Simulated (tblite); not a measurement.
# C$_{5}$H$_{5}$NO$_{2}$Si: geometry relaxation (part 1 of 4)

C$_{5}$H$_{5}$NO$_{2}$Si, computed with GFN2-xTB geometry optimisation, gas phase (tblite 0.8.0).

It belongs to a series of runs on one base structure; here: constitutional isomer.

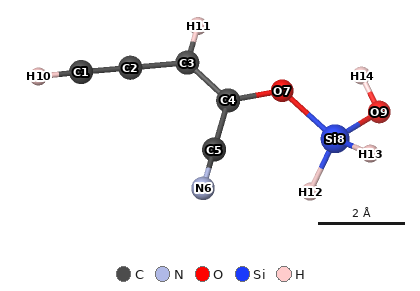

**Figure 1.** The starting structure (ball-and-stick view, seen at a tilt; atoms are numbered from 1 in the order of the input). Bond lengths as drawn: C–C 1.22 to 1.45 Å, C–H 1.06 to 1.09 Å, C–N 1.15 Å, C–O 1.38 Å, H–O 0.99 Å, H–Si 1.46 to 1.49 Å and O–Si 1.69 to 1.73 Å.

### Input
```
{"job": {"kind": "relax", "xc": "GFN2-xTB", "basis": "xTB"}, "charge": 0, "multiplicity": 1}
C      3.759900     0.228200     0.775500
C      2.625900     0.515800     0.428200
C      1.306000     0.864300     0.037900
C      0.337500    -0.040300    -0.122600
C      0.624500    -1.434700     0.138000
N      0.854100    -2.542900     0.336100
O     -0.907200     0.420200    -0.510500
Si    -2.410800    -0.323700    -0.294800
O     -3.622700     0.905200    -0.319400
H      4.737300    -0.032800     1.088400
H      1.083800     1.911200    -0.149900
H     -2.476000    -0.893600     1.075700
H     -2.771200    -1.350300    -1.269800
H     -3.141900     1.773000    -0.394600
```

The first line tells a small driver script what to run in tblite; the rest is the geometry in Å.

Hardware: 1 CPU thread, shared host.

Launched with:
```bash
OMP_NUM_THREADS=1 python <driver script> task.json out
```

### Output
```
step      E/eV     max force
  0    -707.33431    3.116
  1    -707.50318    3.609
  2    -707.56129    2.724
  3    -707.68404    1.026
  4    -707.71252    0.530
  5    -707.72741    1.971
  6    -707.74283    1.019
  7    -707.75367    0.328
  8    -707.76044    0.192
  9    -707.76784    0.286
 10    -707.76939    0.154
 11    -707.77097    0.127
 12    -707.77307    0.262
 13    -707.77536    0.287
 14    -707.77699    0.183
 15    -707.77821    0.100
 16    -707.77943    0.150
 17    -707.78103    0.220
 18    -707.78312    0.215
 19    -707.78539    0.143
 20    -707.78733    0.122
 21    -707.78871    0.136
 22    -707.78958    0.096
 23    -707.79031    0.073
 24    -707.79121    0.096
 25    -707.79225    0.135
 26    -707.79328    0.132
 27    -707.79416    0.065
 28    -707.79495    0.076
 29    -707.79580    0.096
 30    -707.79660    0.107
 31    -707.79726    0.074
 32    -707.79782    0.059
 33    -707.79840    0.067
 34    -707.79900    0.076
 35    -707.79962    0.076
 36    -707.80032    0.103
 37    -707.80130    0.134
 38    -707.80266    0.144
 39    -707.80432    0.124
 40    -707.80537    0.066
 41    -707.80593    0.075
 42    -707.80648    0.111
 43    -707.80737    0.115
 44    -707.80826    0.084
 45    -707.80881    0.079
 46    -707.80903    0.038
 47    -707.80917    0.036
 48    -707.80941    0.036
 49    -707.80976    0.049
 50    -707.81010    0.045
 51    -707.81034    0.051
 52    -707.81052    0.050
 53    -707.81077    0.043
 54    -707.81111    0.056
 55    -707.81147    0.050
 56    -707.81170    0.032
 57    -707.81179    0.025
 58    -707.81187    0.033
 59    -707.81197    0.036
 60    -707.81207    0.035
 61    -707.81216    0.024
 62    -707.81224    0.022
 63    -707.81231    0.027
 64    -707.81237    0.025
 65    -707.81241    0.016
 66    -707.81244    0.014
 67    -707.81248    0.020
 68    -707.81251    0.023
 69    -707.81255    0.020
 70    -707.81258    0.014
 71    -707.81261    0.021
 72    -707.81265    0.027
 73    -707.81269    0.028
 74    -707.81274    0.020
 75    -707.81278    0.015
 76    -707.81281    0.022
 77    -707.81285    0.027
 78    -707.81289    0.026
 79    -707.81293    0.017
 80    -707.81295    0.010
```

### Trajectory as extended XYZ (Å, eV, eV/Å), 57 of the 81 frames kept, from step=0 to step=80
```
14
Properties=species:S:1:pos:R:3:forces:R:3 step=0 energy=-707.33431
C     3.7599    0.2282    0.7755   -1.5150   0.3780  -0.4390
C     2.6259    0.5158    0.4282    1.2070  -0.2740   0.3940
C     1.3060    0.8643    0.0379    1.1740   0.3420   0.1810
C     0.3375   -0.0403   -0.1226   -1.0860  -0.6280  -0.1430
C     0.6245   -1.4347    0.1380   -0.5200   0.5540  -0.2590
N     0.8541   -2.5429    0.3361   -0.0680   0.4770  -0.0660
O    -0.9072    0.4202   -0.5105   -0.2960  -1.1800   0.4260
Si   -2.4108   -0.3237   -0.2948   -1.1000   1.0450   0.6860
O    -3.6227    0.9052   -0.3194    3.0960  -0.1440  -0.3230
H     4.7373   -0.0328    1.0884   -0.3580   0.1110  -0.1390
H     1.0838    1.9112   -0.1499    0.1390  -0.1330   0.0600
H    -2.4760   -0.8936    1.0757    0.1640   0.2290  -0.3900
H    -2.7712   -1.3503   -1.2698    0.2570   0.3160  -0.0950
H    -3.1419    1.7730   -0.3946   -1.0930  -1.0940   0.1080
14
Properties=species:S:1:pos:R:3:forces:R:3 step=1 energy=-707.50318
C     3.7383    0.2336    0.7692    3.3420  -0.8620   1.0540
C     2.6432    0.5119    0.4338   -3.2420   0.8530  -0.9800
C     1.3228    0.8692    0.0405   -0.1260  -0.7830  -0.0220
C     0.3220   -0.0492   -0.1247    0.3760   0.5980   0.0960
C     0.6171   -1.4268    0.1343   -0.3870  -0.0670  -0.1330
N     0.8531   -2.5361    0.3351   -0.1100   0.7000  -0.1080
O    -0.9114    0.4033   -0.5045   -0.3970  -0.8740   0.3360
Si   -2.4265   -0.3088   -0.2850   -0.4650   0.3240   0.3980
O    -3.5785    0.9031   -0.3240    1.6320  -0.9360  -0.1870
H     4.7322   -0.0313    1.0864   -0.8660   0.2410  -0.2980
H     1.0858    1.9093   -0.1490    0.1920  -0.0610   0.0620
H    -2.4736   -0.8903    1.0701    0.1060   0.1770  -0.2240
H    -2.7675   -1.3457   -1.2712    0.2440   0.4250   0.0230
H    -3.1575    1.7573   -0.3931   -0.2990   0.2640  -0.0180
14
Properties=species:S:1:pos:R:3:forces:R:3 step=3 energy=-707.68404
C     3.7495    0.2306    0.7735   -0.4150   0.1020  -0.1140
C     2.6295    0.5159    0.4301    0.0230  -0.0830   0.0070
C     1.3199    0.8565    0.0384   -0.0160   0.1940  -0.0730
C     0.3217   -0.0409   -0.1233   -0.3350  -0.1000  -0.0080
C     0.6014   -1.4177    0.1276   -0.1990   0.0310  -0.0780
N     0.8509   -2.5201    0.3328   -0.0840   0.3000  -0.0580
O    -0.9240    0.3719   -0.4921   -0.0560  -0.3610   0.2240
Si   -2.4377   -0.3032   -0.2699    0.6310  -0.8050   0.0840
O    -3.5212    0.8795   -0.3319    0.2130   0.2810  -0.2010
H     4.7180   -0.0270    1.0811    0.0210   0.0190  -0.0100
H     1.0922    1.9056   -0.1467    0.1740  -0.1730   0.0670
H    -2.4697   -0.8843    1.0625    0.0390  -0.0070   0.1570
H    -2.7588   -1.3310   -1.2708    0.1830   0.3480   0.0250
H    -3.1723    1.7638   -0.3932   -0.1760   0.2530  -0.0240
14
Properties=species:S:1:pos:R:3:forces:R:3 step=4 energy=-707.71252
C     3.7450    0.2316    0.7724    0.0260  -0.0130   0.0210
C     2.6278    0.5152    0.4296   -0.3230  -0.0050  -0.1030
C     1.3175    0.8575    0.0366    0.0040  -0.0090  -0.0320
C     0.3177   -0.0406   -0.1231   -0.1450  -0.0720   0.0240
C     0.5967   -1.4165    0.1257   -0.2370   0.4550  -0.1330
N     0.8493   -2.5139    0.3317    0.0160  -0.2000   0.0290
O    -0.9263    0.3632   -0.4873   -0.0310  -0.2190   0.1500
Si   -2.4276   -0.3167   -0.2674    0.2070  -0.2560   0.0910
O    -3.5139    0.8808   -0.3358    0.4270  -0.0010  -0.1740
H     4.7170   -0.0263    1.0805   -0.1010   0.0520  -0.0470
H     1.0957    1.9025   -0.1454    0.1190  -0.0130   0.0320
H    -2.4688   -0.8838    1.0644    0.0340  -0.0690   0.2540
H    -2.7550   -1.3237   -1.2702    0.1470   0.1870  -0.0950
H    -3.1758    1.7703   -0.3938   -0.1420   0.1630  -0.0170
14
Properties=species:S:1:pos:R:3:forces:R:3 step=6 energy=-707.74283
C     3.7328    0.2343    0.7700    0.2460  -0.0740   0.0790
C     2.6165    0.5118    0.4260   -0.3480  -0.0500  -0.1260
C     1.3103    0.8528    0.0313    0.0380   0.0770   0.0090
C     0.3070   -0.0378   -0.1210    0.0540  -0.1650   0.0370
C     0.5779   -1.4077    0.1179   -0.1190   0.8300  -0.1240
N     0.8434   -2.4953    0.3279    0.1560  -0.9950   0.1570
O    -0.9350    0.3321   -0.4700    0.1350   0.3280  -0.0750
Si   -2.4098   -0.3439   -0.2530   -0.1140   0.0690   0.1310
O    -3.4626    0.8727   -0.3529    0.0760   0.2990  -0.1490
H     4.7069   -0.0216    1.0757   -0.1230   0.0610  -0.0460
H     1.1083    1.8980   -0.1415    0.0050   0.1470  -0.0220
H    -2.4645   -0.8855    1.0790   -0.0050  -0.1890   0.4090
H    -2.7396   -1.3011   -1.2761    0.0490  -0.1470  -0.2920
H    -3.1923    1.7907   -0.3954   -0.0500  -0.1900   0.0120
14
Properties=species:S:1:pos:R:3:forces:R:3 step=7 energy=-707.75367
C     3.7350    0.2336    0.7705   -0.0950   0.0130  -0.0260
C     2.6158    0.5109    0.4255   -0.0320  -0.0950  -0.0270
C     1.3113    0.8546    0.0321   -0.0110   0.0450  -0.0090
C     0.3090   -0.0394   -0.1210    0.0260  -0.0460   0.0200
C     0.5815   -1.4083    0.1194   -0.0230   0.2080  -0.0230
N     0.8441   -2.5023    0.3288    0.0070  -0.3260   0.0340
O    -0.9317    0.3414   -0.4736    0.0050   0.1480  -0.0070
Si   -2.4128   -0.3400   -0.2537   -0.0590   0.0510   0.1150
O    -3.4702    0.8781   -0.3524    0.1100  -0.1110  -0.1230
H     4.7074   -0.0216    1.0760   -0.0660   0.0410  -0.0290
H     1.1066    1.9008   -0.1424    0.0220   0.0870  -0.0100
H    -2.4652   -0.8881    1.0831    0.0070  -0.1180   0.2690
H    -2.7412   -1.3063   -1.2793    0.0870  -0.0270  -0.1790
H    -3.1903    1.7860   -0.3951    0.0220   0.1310  -0.0050
14
Properties=species:S:1:pos:R:3:forces:R:3 step=9 energy=-707.76784
C     3.7266    0.2346    0.7686   -0.0980   0.0140  -0.0340
C     2.6063    0.5022    0.4210    0.0660  -0.0400  -0.0010
C     1.3071    0.8572    0.0295   -0.0050   0.0440  -0.0050
C     0.3076   -0.0398   -0.1191   -0.0380   0.0400  -0.0200
C     0.5794   -1.4087    0.1193    0.0880  -0.2640   0.0680
N     0.8386   -2.5081    0.3272   -0.1090   0.1740  -0.0590
O    -0.9319    0.3470   -0.4691   -0.0550   0.0000   0.0650
Si   -2.4092   -0.3493   -0.2395   -0.0140  -0.0030   0.0500
O    -3.4489    0.8788   -0.3692   -0.0310  -0.0950  -0.0810
H     4.6987   -0.0166    1.0721   -0.0050   0.0100  -0.0060
H     1.1122    1.9074   -0.1422   -0.0060   0.0060  -0.0100
H    -2.4634   -0.8994    1.1117    0.0130  -0.0040  -0.0270
H    -2.7288   -1.3020   -1.2966    0.1210   0.0810   0.0490
H    -3.1949    1.7960   -0.3956    0.0730   0.0370   0.0120
14
Properties=species:S:1:pos:R:3:forces:R:3 step=10 energy=-707.76939
C     3.7242    0.2348    0.7680   -0.0340  -0.0010  -0.0160
C     2.6042    0.5001    0.4197    0.0250  -0.0130  -0.0150
C     1.3062    0.8584    0.0288   -0.0350  -0.0090  -0.0080
C     0.3064   -0.0395   -0.1190    0.0090   0.0400  -0.0060
C     0.5791   -1.4096    0.1195    0.0480  -0.1010   0.0360
N     0.8363   -2.5086    0.3264   -0.0790   0.0560  -0.0360
O    -0.9329    0.3472   -0.4668   -0.0480  -0.0100   0.0700
Si   -2.4084   -0.3518   -0.2356   -0.0070   0.0010   0.0310
O    -3.4439    0.8778   -0.3742   -0.0540   0.0000  -0.0750
H     4.6965   -0.0153    1.0710    0.0000   0.0050  -0.0040
H     1.1135    1.9086   -0.1422   -0.0140   0.0120  -0.0120
H    -2.4627   -0.9016    1.1170    0.0100   0.0060  -0.0540
H    -2.7241   -1.2993   -1.2992    0.1160   0.0730   0.0700
H    -3.1952    1.7985   -0.3955    0.0620  -0.0600   0.0190
14
Properties=species:S:1:pos:R:3:forces:R:3 step=11 energy=-707.77097
C     3.7218    0.2349    0.7672    0.0470  -0.0200   0.0060
C     2.6024    0.4981    0.4180   -0.0450   0.0200  -0.0370
C     1.3046    0.8590    0.0280   -0.0040   0.0020  -0.0050
C     0.3058   -0.0387   -0.1189   -0.0090  -0.0200   0.0090
C     0.5795   -1.4107    0.1202   -0.0060   0.0910  -0.0070
N     0.8329   -2.5096    0.3252   -0.0440  -0.0740  -0.0080
O    -0.9348    0.3473   -0.4632   -0.0040  -0.0120   0.0750
Si   -2.4079   -0.3538   -0.2315   -0.0130   0.0310   0.0100
O    -3.4404    0.8770   -0.3803   -0.0710   0.0190  -0.0630
H     4.6945   -0.0141    1.0700    0.0000   0.0010  -0.0030
H     1.1143    1.9100   -0.1425   -0.0180   0.0000  -0.0110
H    -2.4619   -0.9036    1.1209    0.0030   0.0080  -0.0530
H    -2.7175   -1.2955   -1.3002    0.1000   0.0440   0.0650
H    -3.1942    1.7991   -0.3950    0.0620  -0.0900   0.0240
14
Properties=species:S:1:pos:R:3:forces:R:3 step=13 energy=-707.77536
C     3.7171    0.2340    0.7648    0.0970  -0.0260   0.0160
C     2.5987    0.4942    0.4121   -0.0710   0.0680  -0.0450
C     1.3012    0.8616    0.0260    0.0270  -0.0210  -0.0120
C     0.3040   -0.0380   -0.1179    0.0110  -0.0560   0.0670
C     0.5824   -1.4119    0.1227   -0.1120   0.2550  -0.0710
N     0.8200   -2.5149    0.3209    0.0000  -0.1420   0.0170
O    -0.9391    0.3493   -0.4493    0.0660   0.0040   0.0670
Si   -2.4095   -0.3531   -0.2215    0.0030   0.0660  -0.0330
O    -3.4419    0.8743   -0.3993   -0.0430   0.0440  -0.0280
H     4.6908   -0.0114    1.0677   -0.0030  -0.0090  -0.0040
H     1.1138    1.9136   -0.1445   -0.0200  -0.0270  -0.0040
H    -2.4602   -0.9077    1.1251   -0.0250   0.0020   0.0120
H    -2.6936   -1.2845   -1.2973    0.0380  -0.0650  -0.0120
H    -3.1843    1.7939   -0.3916    0.0300  -0.0930   0.0280
14
Properties=species:S:1:pos:R:3:forces:R:3 step=14 energy=-707.77699
C     3.7163    0.2333    0.7637    0.0500  -0.0120  -0.0010
C     2.5980    0.4941    0.4093   -0.0100   0.0630  -0.0250
C     1.3006    0.8623    0.0251    0.0330  -0.0230  -0.0130
C     0.3038   -0.0383   -0.1162    0.0160  -0.0180   0.0760
C     0.5828   -1.4113    0.1233   -0.1140   0.1320  -0.0560
N     0.8139   -2.5170    0.3189   -0.0090  -0.0450   0.0030
O    -0.9397    0.3509   -0.4423    0.0510   0.0230   0.0550
Si   -2.4108   -0.3501   -0.2190    0.0140   0.0350  -0.0390
O    -3.4464    0.8734   -0.4069   -0.0070   0.0190  -0.0140
H     4.6901   -0.0108    1.0670   -0.0020  -0.0130  -0.0040
H     1.1125    1.9144   -0.1456   -0.0180  -0.0340  -0.0010
H    -2.4602   -0.9088    1.1251   -0.0360   0.0070   0.0320
H    -2.6832   -1.2819   -1.2950    0.0180  -0.0920  -0.0400
H    -3.1782    1.7892   -0.3895    0.0120  -0.0430   0.0260
14
Properties=species:S:1:pos:R:3:forces:R:3 step=16 energy=-707.77943
C     3.7166    0.2323    0.7617   -0.0260   0.0120  -0.0270
C     2.5993    0.4976    0.4052    0.0950   0.0240   0.0090
C     1.3018    0.8622    0.0233    0.0280   0.0070  -0.0020
C     0.3043   -0.0381   -0.1101   -0.0110   0.0590   0.0350
C     0.5781   -1.4093    0.1222   -0.0440  -0.1430   0.0160
N     0.8048   -2.5176    0.3157   -0.0380   0.1030  -0.0290
O    -0.9385    0.3547   -0.4306   -0.0290   0.0710   0.0300
Si   -2.4115   -0.3453   -0.2186    0.0160  -0.0640  -0.0240
O    -3.4531    0.8724   -0.4166    0.0520  -0.0430  -0.0030
H     4.6897   -0.0113    1.0661    0.0150  -0.0170   0.0000
H     1.1094    1.9131   -0.1471   -0.0140  -0.0160  -0.0030
H    -2.4626   -0.9088    1.1255   -0.0460   0.0290   0.0080
H    -2.6694   -1.2840   -1.2936    0.0110  -0.0720  -0.0290
H    -3.1696    1.7819   -0.3852   -0.0090   0.0500   0.0200
14
Properties=species:S:1:pos:R:3:forces:R:3 step=17 energy=-707.78103
C     3.7172    0.2317    0.7600   -0.0340   0.0180  -0.0300
C     2.6013    0.5009    0.4022    0.1130  -0.0010   0.0150
C     1.3035    0.8619    0.0219    0.0090   0.0220   0.0100
C     0.3042   -0.0368   -0.1045   -0.0310   0.0750  -0.0050
C     0.5719   -1.4084    0.1208    0.0060  -0.2120   0.0570
N     0.7983   -2.5172    0.3132   -0.0490   0.1140  -0.0390
O    -0.9380    0.3587   -0.4217   -0.0720   0.0940   0.0200
Si   -2.4109   -0.3448   -0.2188    0.0090  -0.1040  -0.0140
O    -3.4542    0.8712   -0.4235    0.0800  -0.0560   0.0010
H     4.6894   -0.0119    1.0654    0.0350  -0.0200   0.0040
H     1.1074    1.9116   -0.1480   -0.0100   0.0100  -0.0080
H    -2.4656   -0.9082    1.1271   -0.0490   0.0420  -0.0240
H    -2.6600   -1.2878   -1.2945    0.0140  -0.0440  -0.0040
H    -3.1651    1.7785   -0.3818   -0.0220   0.0620   0.0160
14
Properties=species:S:1:pos:R:3:forces:R:3 step=19 energy=-707.78539
C     3.7197    0.2303    0.7539    0.0280   0.0100  -0.0130
C     2.6085    0.5104    0.3924    0.0310  -0.0390  -0.0020
C     1.3078    0.8624    0.0182   -0.0410   0.0270   0.0370
C     0.3013   -0.0305   -0.0884   -0.0490   0.0220  -0.0770
C     0.5517   -1.4078    0.1187    0.0750  -0.0700   0.0990
N     0.7765   -2.5171    0.3043   -0.0480  -0.0110  -0.0360
O    -0.9412    0.3756   -0.3921   -0.0800   0.0810   0.0170
Si   -2.4079   -0.3505   -0.2184    0.0080  -0.0800  -0.0110
O    -3.4475    0.8655   -0.4464    0.0920  -0.0210   0.0130
H     4.6896   -0.0143    1.0626    0.0720  -0.0210   0.0080
H     1.1020    1.9091   -0.1513    0.0060   0.0620  -0.0140
H    -2.4773   -0.9051    1.1335   -0.0530   0.0410  -0.0770
H    -2.6289   -1.2999   -1.2985    0.0150   0.0020   0.0500
H    -3.1549    1.7714   -0.3706   -0.0550  -0.0030   0.0040
14
Properties=species:S:1:pos:R:3:forces:R:3 step=20 energy=-707.78733
C     3.7216    0.2299    0.7508    0.0580   0.0030  -0.0030
C     2.6121    0.5137    0.3877   -0.0350  -0.0460  -0.0130
C     1.3087    0.8632    0.0174   -0.0410   0.0190   0.0410
C     0.2987   -0.0271   -0.0828   -0.0280  -0.0150  -0.0720
C     0.5436   -1.4080    0.1199    0.0670   0.0630   0.0800
N     0.7655   -2.5183    0.2994   -0.0400  -0.0700  -0.0240
O    -0.9447    0.3851   -0.3780   -0.0270   0.0350   0.0200
Si   -2.4062   -0.3554   -0.2182    0.0190  -0.0170  -0.0140
O    -3.4411    0.8622   -0.4569    0.0530   0.0030   0.0120
H     4.6911   -0.0157    1.0615    0.0580  -0.0140  -0.0010
H     1.0999    1.9095   -0.1530    0.0180   0.0570  -0.0090
H    -2.4840   -0.9028    1.1351   -0.0540   0.0200  -0.0650
H    -2.6140   -1.3054   -1.2995    0.0110  -0.0020   0.0490
H    -3.1520    1.7684   -0.3654   -0.0580  -0.0370  -0.0010
14
Properties=species:S:1:pos:R:3:forces:R:3 step=21 energy=-707.78871
C     3.7235    0.2298    0.7486    0.0540   0.0030  -0.0030
C     2.6143    0.5147    0.3847   -0.0630  -0.0460  -0.0110
C     1.3084    0.8642    0.0177   -0.0180   0.0120   0.0340
C     0.2966   -0.0250   -0.0809    0.0070  -0.0250  -0.0350
C     0.5402   -1.4077    0.1225    0.0390   0.1210   0.0470
N     0.7575   -2.5198    0.2958   -0.0350  -0.0650  -0.0150
O    -0.9476    0.3918   -0.3686    0.0290  -0.0110   0.0170
Si   -2.4048   -0.3586   -0.2183    0.0280   0.0340  -0.0160
O    -3.4362    0.8597   -0.4632    0.0040   0.0110   0.0050
H     4.6933   -0.0170    1.0607    0.0250  -0.0040  -0.0150
H     1.0989    1.9110   -0.1544    0.0280   0.0320   0.0000
H    -2.4892   -0.9009    1.1345   -0.0540  -0.0040  -0.0330
H    -2.6043   -1.3087   -1.2990    0.0060  -0.0200   0.0280
H    -3.1511    1.7661   -0.3622   -0.0510  -0.0390  -0.0030
14
Properties=species:S:1:pos:R:3:forces:R:3 step=23 energy=-707.79031
C     3.7265    0.2303    0.7456   -0.0090   0.0140  -0.0200
C     2.6154    0.5127    0.3819   -0.0120  -0.0390   0.0180
C     1.3076    0.8662    0.0199    0.0350   0.0090   0.0090
C     0.2957   -0.0232   -0.0804    0.0510   0.0140   0.0410
C     0.5403   -1.4052    0.1283    0.0010   0.0250  -0.0020
N     0.7466   -2.5219    0.2908   -0.0340   0.0400  -0.0060
O    -0.9489    0.3981   -0.3586    0.0580  -0.0440  -0.0050
Si   -2.4026   -0.3592   -0.2195    0.0190   0.0350  -0.0100
O    -3.4340    0.8568   -0.4694   -0.0390  -0.0060  -0.0110
H     4.6969   -0.0184    1.0590   -0.0250   0.0090  -0.0360
H     1.0991    1.9138   -0.1557    0.0420  -0.0090   0.0150
H    -2.4976   -0.8992    1.1311   -0.0490  -0.0230   0.0100
H    -2.5939   -1.3132   -1.2960    0.0040  -0.0320  -0.0020
H    -3.1517    1.7619   -0.3590   -0.0410   0.0080  -0.0020
```

The GFN2-xTB geometry optimisation behind this (14 atoms in its input) took 0.45 s of wall time on one thread of Arm Neoverse V2, with a peak memory of 0.18 GiB. The machine was shared with other jobs.
